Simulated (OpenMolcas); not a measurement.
**Single-point calculation of C2H5FSi (part 1 of 3)**

System: C2H5FSi, SMILES FC=C[SiH3].
Method: CASSCF/ANO-RCC-VDZP, DKH2 (OpenMolcas 26.06).

The geometry comes from this level: PBE0-D4/def2-TZVP.

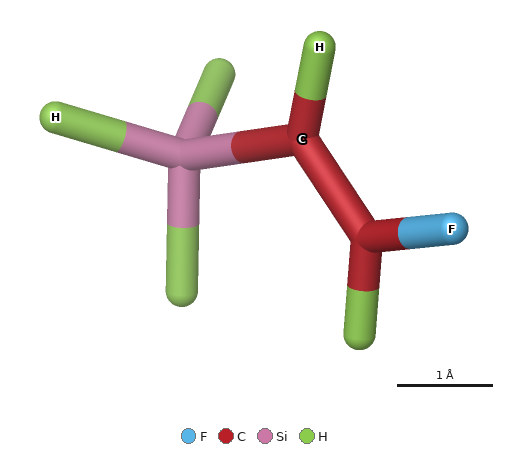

**Figure 1.** The input geometry (stick view, seen at a tilt). Bond lengths as drawn: C–C 1.32 Å, C–F 1.34 Å, C–H 1.09 Å, C–Si 1.85 Å and H–Si 1.49 Å.

Key numbers

- outcome: converged
- total energy: −467.809351 hartree
- CASSCF energy: −467.809351 hartree
- basis functions: 85
- hardware: 1 thread of Intel Xeon @ 2.50GHz (Skylake/Cascade Lake), 96 GiB of memory available, shared host
- wall time: 13 s
- peak memory: 0.41 GiB

Remarks

Further notes kept with the run: an active orbital turned away from the chosen space.

The input
```
&GATEWAY
Coord=input.xyz
Basis=ANO-RCC-MB
Group=NoSym
&SEWARD
&RASSCF
FileOrb=$CurrDir/step1.LocOrb
Alter=1
1 21 29
Spin=1
Nactel=2 0 0
Inactive=19
Ras2=2
OrbListing=Nothing
>>> COPY $Project.RunFile RUNFIL1
>>> COPY $Project.RasOrb INPORB
&GATEWAY
Coord=input.xyz
Basis=ANO-RCC-VDZP
Group=NoSym
RICD
&SEWARD
>>> COPY $Project.RunFile RUNFIL2
&EXPBAS
&RASSCF
FileOrb=$Project.ExpOrb
Spin=1
Nactel=2 0 0
Inactive=19
Ras2=2
OrbListing=Nothing
OrbAppear=Compact
```

File input.xyz
```
9

F     -1.259900     2.360900     0.506400
C     -0.578300     1.355000    -0.048000
C     -0.336700     0.219900     0.584900
Si     0.614100    -1.145000    -0.228900
H     -0.264200     1.599600    -1.058100
H     -0.716100     0.118100     1.598600
H      1.843700    -1.465600     0.542800
H     -0.206700    -2.381600    -0.316300
H      0.992500    -0.707600    -1.598500
```

Run as:
```bash
export MOLCAS_MEM=1860
pymolcas step2.input > step2.log
```

What the program printed
```
--- Start Module: gateway ---

                                              &GATEWAY

                       available to each process: 1.9 GB of memory, 1 thread

++    Symmetry information:
      ---------------------

                    Character Table for C1

                             E
                    a        1  x, y, xy, Rz, z, xz, Ry, yz, Rx, I
--

++    Basis set information:
      ----------------------

      Basis set label: F.ANO-RCC...2S1P.

      Electronic valence basis set:
      ------------------
      Associated Effective Charge   9.000000 au
      Associated Actual Charge      9.000000 au
      Nuclear Model: Point charge

      Shell  nPrim  nBasis  Cartesian Spherical Contaminant
         s      14       2        X
         p       9       1        X

      Basis set label: C.ANO-RCC...2S1P.

      Electronic valence basis set:
      ------------------
      Associated Effective Charge   6.000000 au
      Associated Actual Charge      6.000000 au
      Nuclear Model: Point charge

      Shell  nPrim  nBasis  Cartesian Spherical Contaminant
         s      14       2        X
         p       9       1        X

      Basis set label: SI.ANO-RCC...3S2P.

      Electronic valence basis set:
      ------------------
      Associated Effective Charge  14.000000 au
      Associated Actual Charge     14.000000 au
      Nuclear Model: Point charge

      Shell  nPrim  nBasis  Cartesian Spherical Contaminant
         s      17       3        X
         p      12       2        X

      Basis set label: H.ANO-RCC...1S.

      Electronic valence basis set:
      ------------------
      Associated Effective Charge   1.000000 au
      Associated Actual Charge      1.000000 au
      Nuclear Model: Point charge

      Shell  nPrim  nBasis  Cartesian Spherical Contaminant
         s       8       1        X
--

++    Molecular structure info:
      -------------------------

                    ************************************************
                    **** Cartesian Coordinates / bohr, angstrom ****
                    ************************************************

     Center  Label                x              y              z                     x              y              z
        1      F1              -2.380866       4.461454       0.956957             -1.259900       2.360900       0.506400
        2      C2              -1.092829       2.560579      -0.090707             -0.578300       1.355000      -0.048000
        3      C3              -0.636271       0.415551       1.105301             -0.336700       0.219900       0.584900
        4      SI4              1.160481      -2.163736      -0.432558              0.614100      -1.145000      -0.228900
        5      H5              -0.499266       3.022806      -1.999519             -0.264200       1.599600      -1.058100
        6      H6              -1.353233       0.223177       3.020916             -0.716100       0.118100       1.598600
        7      H7               3.484088      -2.769583       1.025743              1.843700      -1.465600       0.542800
        8      H8              -0.390606      -4.500572      -0.597720             -0.206700      -2.381600      -0.316300
        9      H9               1.875553      -1.337170      -3.020727              0.992500      -0.707600      -1.598500

                    ***************************************
                    *    InterNuclear Distances / bohr    *
                    ***************************************

               1 F1            2 C2            3 C3            4 SI4           5 H5            6 H6
    1 F1       0.000000
    2 C2       2.523880        0.000000
    3 C3       4.408509        2.498004        0.000000
    4 SI4      7.639702        5.245324        3.499436        0.000000
    5 H5       3.788256        2.051715        4.056656        5.666599        0.000000
    6 H6       4.824827        3.900443        2.054416        4.893117        5.811364        0.000000
    7 H7       9.310763        7.113737        5.208528        2.809421        7.653175        6.028018
    8 H8       9.311072        7.114072        5.208540        2.809617        7.653630        6.027850
    9 H9       8.219679        5.708656        5.138618        2.809477        5.068730        7.025752

               7 H7            8 H8            9 H9
    7 H7       0.000000
    8 H8       4.543701        0.000000
    9 H9       4.584006        4.584054        0.000000

                    *******************************************
                    *    InterNuclear Distances / angstrom    *
                    *******************************************

               1 F1            2 C2            3 C3            4 SI4           5 H5            6 H6
    1 F1       0.000000
    2 C2       1.335580        0.000000
    3 C3       2.332883        1.321887        0.000000
    4 SI4      4.042756        2.775706        1.851822        0.000000
    5 H5       2.004659        1.085721        2.146690        2.998635        0.000000
    6 H6       2.553188        2.064026        1.087150        2.589326        3.075242        0.000000
    7 H7       4.927044        3.764427        2.756234        1.486681        4.049886        3.189890
    8 H8       4.927207        3.764605        2.756241        1.486785        4.050127        3.189801
    9 H9       4.349667        3.020891        2.719240        1.486711        2.682256        3.717868

               7 H7            8 H8            9 H9
    7 H7       0.000000
    8 H8       2.404423        0.000000
    9 H9       2.425752        2.425777        0.000000

                    **************************************
                    *    Valence Bond Angles / degree    *
                    **************************************
                          Atom centers                 Phi
                      1 F1       2 C2       3 C3       122.77
                      1 F1       2 C2       5 H5       111.36
                      3 C3       2 C2       5 H5       125.87
                      2 C2       3 C3       6 H6       117.58
                      7 H7       4 SI4      8 H8       107.92
                      7 H7       4 SI4      9 H9       109.34
                      8 H8       4 SI4      9 H9       109.33

           ***************************************************************
           *              Valence Dihedral Angles / degree               *
           ***************************************************************
                    Atom centers                       Phi1     Phi2     Theta
           1 F1       2 C2       3 C3       6 H6        122.77   117.58    -0.00
           5 H5       2 C2       3 C3       6 H6        125.87   117.58  -180.00
--

            Nuclear Potential Energy            148.95025934 au

--- Stop Module: gateway /rc=_RC_ALL_IS_WELL_ ---

--- Start Module: seward ---

                                              &SEWARD

                       available to each process: 1.9 GB of memory, 1 thread

               SEWARD will generate:
                  Multipole Moment integrals up to order  2
                  Kinetic Energy integrals
                  Nuclear Attraction integrals (point charge)
                  One-Electron Hamiltonian integrals
                  Velocity integrals
                  Relativistic Douglas-Kroll-Hess integrals:
                    - Parametrization         : EXP
                    - DKH order of Hamiltonian: 2
                    - DKH order of Properties : 0
                         - multipole moment operators
                         - electric potential operators
                         - contact operators
                  Orbital angular momentum around ( -0.3996   0.7174   0.2193 )
                  Velocity quadrupole around ( -0.3996   0.7174   0.2193 )
                  Atomic mean-field integrals
                  Two-Electron Repulsion integrals

                   Integrals are discarded if absolute value <: 1.00E-14
                   Integral cutoff threshold is set to       <: 1.00E-16

            Nuclear Potential Energy            148.95025934 au

      Basis set specifications :
      Symmetry species         a
      Basis functions           29

--- Stop Module: seward /rc=_RC_ALL_IS_WELL_ ---
--- Module seward spent 2 seconds ---

--- Start Module: rasscf ---

                                              &RASSCF

                       available to each process: 1.9 GB of memory, 1 thread

      Header of the ONEINT file:
      --------------------------

      OrdInt status: non-squared

      Cartesian coordinates in angstrom:
      -----------------------------------------------------
      No.  Label        X            Y            Z
      -----------------------------------------------------
       1   F1        -1.25990000   2.36090000   0.50640000
       2   C2        -0.57830000   1.35500000  -0.04800000
       3   C3        -0.33670000   0.21990000   0.58490000
       4   SI4        0.61410000  -1.14500000  -0.22890000
       5   H5        -0.26420000   1.59960000  -1.05810000
       6   H6        -0.71610000   0.11810000   1.59860000
       7   H7         1.84370000  -1.46560000   0.54280000
       8   H8        -0.20670000  -2.38160000  -0.31630000
       9   H9         0.99250000  -0.70760000  -1.59850000
      -----------------------------------------------------
      Nuclear repulsion energy =  148.95025934

++    Wave function specifications:
      -----------------------------

      Number of closed shell electrons          38
      Number of electrons in active shells       2
      Max number of holes in RAS1 space          0
      Max nr of electrons in RAS3 space          0
      Number of inactive orbitals               19
      Number of active orbitals                  2
      Number of secondary orbitals               8
      Spin quantum number                      0.0
      State symmetry                             1
--

++    Orbital specifications:
      -----------------------

      Symmetry species                           1
                                                 a
      Frozen orbitals                            0
      Inactive orbitals                         19
      Active orbitals                            2
      RAS1 orbitals                              0
      RAS2 orbitals                              2
      RAS3 orbitals                              0
      Secondary orbitals                         8
      Deleted orbitals                           0
      Number of basis functions                 29
--

++    CI expansion specifications:
      ----------------------------

      Number of CSFs                             3
      Number of spin combinations                3
      Number of determinants                     4
      Number of root(s) required                 1
      Root chosen for geometry opt.              1
      CI root used                               1

      highest root included in the CI            1
      max. size of the explicit Hamiltonian      3
--

++    Optimization specifications:
      ----------------------------

      RASSCF algorithm: Conventional
      Maximum number of macro iterations       200
      Maximum number of SX iterations          100
      Threshold for RASSCF energy            1.000E-08
      Threshold for max MO rotation          1.000E-01
      Threshold for max BLB element          1.000E-04
      Level shift parameter                  5.000E-01
      Make Quasi-Newton update
--

      The MO-coefficients are taken from the file:
      step1.LocOrb
      Title:Localised orbitals

      Total molecular charge    0.00

      Molecular orbitals exchanged:
        In symmetry  1 :  21  29

      ************************************************************************************************************************
      *                                            Wave function control section                                             *
      ************************************************************************************************************************

                                         RASSCF iterations: Energy and convergence statistics
                                         ----------------------------------------------------
```
